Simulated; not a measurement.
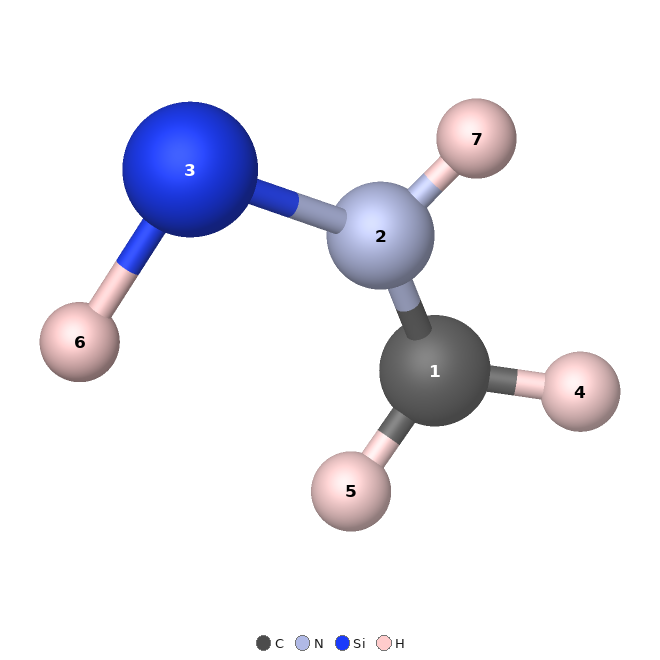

The atoms are numbered. Charge −1, singlet. Computed geometry: PBE-D4/def2-SVPD optimisation. No frequency run is at hand to confirm it as a minimum.

Estimate the angles N2–C1–H4, N2–C1–H5, H4–C1–H5, C1–N2–Si3, C1–N2–H7, Si3–N2–H7, N2–Si3–H6.

```
    angle  degrees
 N2–C1–H4    116.5
 N2–C1–H5    115.2
 H4–C1–H5    116.5
C1–N2–Si3    140.1
 C1–N2–H7    111.1
Si3–N2–H7    108.7
N2–Si3–H6     94.5
```

Time and hardware: the run behind this (7 atoms in its input) needed 18 s (wall time) on 2 threads of Arm Neoverse V2. The host was shared, so the time is rough. The program was a development build.
